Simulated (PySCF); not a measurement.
```xyz
12
charge -1, multiplicity 1
C    -1.2982   -0.3420   -0.6612
C    -0.2075    0.2721    0.2372
C    -0.6028    1.6082    0.6277
N    -0.9276    2.6686    0.9215
O     1.0362    0.2991   -0.3880
C     2.0385   -0.6897    0.1350
O     1.6583   -1.3427    1.0919
O     3.0605   -0.6531   -0.5115
H    -1.0125   -1.3621   -0.9055
H    -1.3820    0.2307   -1.5831
H    -2.2586   -0.3446   -0.1469
H    -0.1031   -0.3451    1.1568
```

Geometry: an end point of a reaction path computed with GFN2-xTB.

Work out the structure from the coordinates.

The species is C₄H₄NO₃⁻. SMILES: `C[C@H](C#N)OC(=O)[O-]`. It has no ring. Among its groups: nitrile. Coordination: 2 C tetrahedral; 1 C linear; 1 O bent; 1 C trigonal planar.

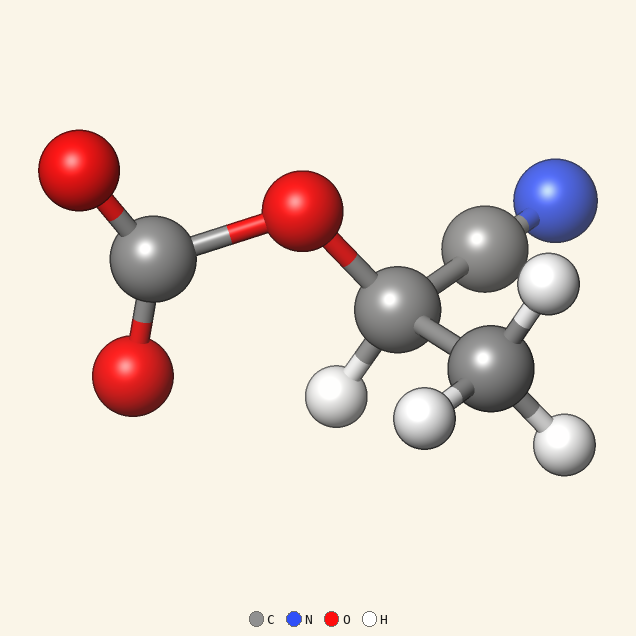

The PBE0/pcSseg-1 NMR shielding run behind this (12 atoms in its input) took 14 s of wall time on one thread of Arm Neoverse V2, with a peak memory of 0.72 GiB. The host was shared, so the time is rough.
